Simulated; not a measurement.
# Re2Sb: one candidate structure

Where does Re2Sb go from the start given, AlB2 type (P6/mmm, No. 191)?

Method: DFT PBE, scalar-relativistic, plane waves, PAW.

**1. The structure to begin with**

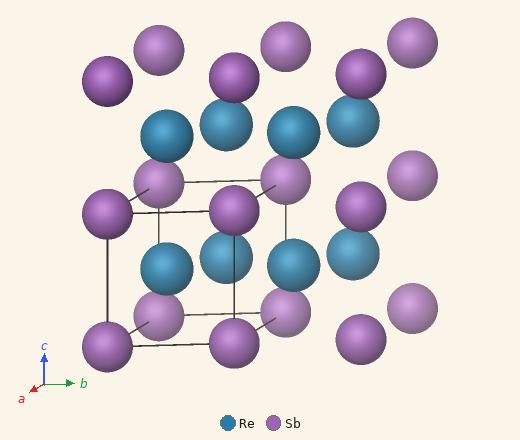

The starting structure, seen slightly off an axis (rhenium blue, antimony purple). 1×2×2 cells are drawn. Atoms on the faces are drawn again on the opposite ones.

Structure file:

```cif
data_structure
_symmetry_space_group_name_H-M 'P 1'
_symmetry_Int_Tables_number 1
_cell_length_a 3.8426
_cell_length_b 3.8426
_cell_length_c 4.1490
_cell_angle_alpha 90.000
_cell_angle_beta 90.000
_cell_angle_gamma 120.000
_cell_volume 53.05
loop_
_atom_site_label
_atom_site_type_symbol
_atom_site_fract_x
_atom_site_fract_y
_atom_site_fract_z
_atom_site_occupancy
Re1 Re 0.33333 0.66667 0.50000 1
Re2 Re 0.66667 0.33333 0.50000 1
Sb1 Sb 0.00000 0.00000 0.00000 1
```

**2. Probe: one point at the start**

The input, input.yaml:

```yaml
crystal:
  lattice:
    - [3.8425916507, 0.0, 0.0]
    - [-1.9212958253, 3.3277819859, 0.0]
    - [0.0, 0.0, 4.1489776959]
  atoms:
    - { symbol: Re, position: [0.3333333333, 0.6666666667, 0.5] }
    - { symbol: Re, position: [0.6666666667, 0.3333333333, 0.5] }
    - { symbol: Sb, position: [0.0, 0.0, 0.0] }
basis:
  ecutwfc: 420
kpoints:
  mp_grid: { grid: [6, 6, 4] }
hamiltonian:
  xc: pbe
scf:
  occupations: { method: gaussian, width: 0.1 }
  lower_state_search: "off"
output:
  forces: true
  stress: true
  eigenvalues: true
```

Command:

```
$ dft run input.yaml --threads 1 --pin off --max-ram 2560MiB --backend cpu --events-out ev --progress --plain --runs-dir out
```

Output, cut to the lines that bear on the results:

```text
[...]
SCF converged after 7 iterations
Free energy (F): -28215.644489 eV
[...]
E sigma→0 (E₀):  -28215.634173 eV
Entropy (-TS):   -0.020631 eV (-6.877 meV/atom)
Fermi energy:    19.875955 eV
[...]
--- Forces (eV/Å), atoms counted from 1 ---
  atom   1  Re    -0.00000000    -0.00000000     0.00000000
  atom   2  Re     0.00000000     0.00000000    -0.00000000
  atom   3  Sb     0.00000000    -0.00000000     0.00000000
[...]
--- Stress (GPa, compression-positive) ---
       69.674248       0.000000      -0.000000
        0.000000      69.674248       0.000000
       -0.000000       0.000000       9.388988
  P = ⅓ Tr σ = 49.5792 GPa (495.792 kbar)
--- Band table (eV; the first three rows and the last of 21) ---
  k-point 0: bands = ["-60.4983", "-59.7680", "-23.7159", "-23.7159", "-22.4546", "-21.6528", "-21.0914", "-21.0914", "-9.6324", "-9.6320", "-9.6320", "-9.6281", "-9.6281", "7.1891", "13.8358", "16.0970", "16.0970", "16.3225", "16.3225", "17.1267", "18.6044", "18.6044", "20.2373", [...]
[...]
```

Run time: 3.3 s. Hardware: 1 thread of Arm Neoverse N1, shared host; peak memory 0.32 GiB.

From the probe: pressure 49.6 GPa, largest force 0.00 eV/Å, gap on this mesh none (metal). Stress or forces are large, so a loose relaxation on a coarse mesh comes first.

[end of part 1 of 4]
